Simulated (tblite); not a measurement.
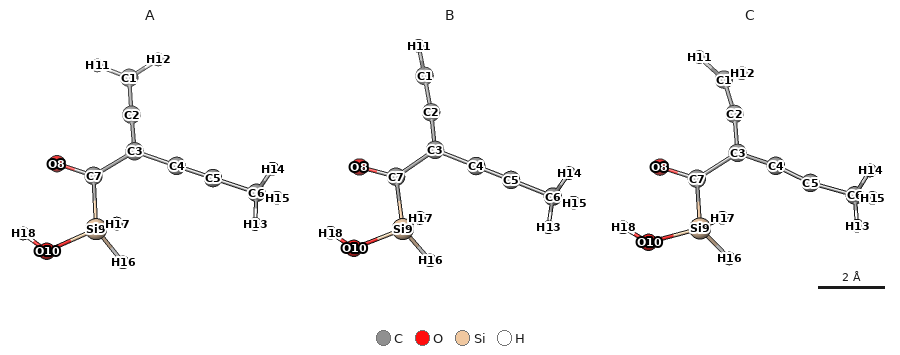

3 geometries from one relaxation of C$_{7}$H$_{8}$O$_{2}$Si, in shuffled order. The picture is a ball-and-stick view, seen at a tilt.

Method: GFN2-xTB geometry optimisation, gas phase (tblite 0.8.0). 

> Order the frames from highest to lowest energy.

A, C, B. They are steps 0, 23, 109, at +40.2 kcal/mol, +15.9 kcal/mol relative to the last. Over 109 geometry steps the energy falls by 40.2 kcal/mol. H12 moves most after the best rigid fit: 1.38 Å. By element the largest moves are H 1.38 Å, O 0.24 Å, Si 0.21 Å, C 0.19 Å. Among the contacts that change: Si9–O10 1.674 → 1.620 Å, Si9–H16 1.499 → 1.459 Å, C7–Si9 1.888 → 1.923 Å, Si9–H17 1.484 → 1.459 Å. Bond angles that change, for instance: C7–Si9–O10 112.5° → 104.6°, H16–Si9–H17 106.7° → 113.6°, C4–C3–C7 123.4° → 117.3°.

Cost: the GFN2-xTB geometry optimisation behind this (18 atoms in its input) took 1.6 s on one thread of Arm Neoverse N1, with a peak memory of 0.18 GiB. The host was shared with other jobs, which can slow a run.
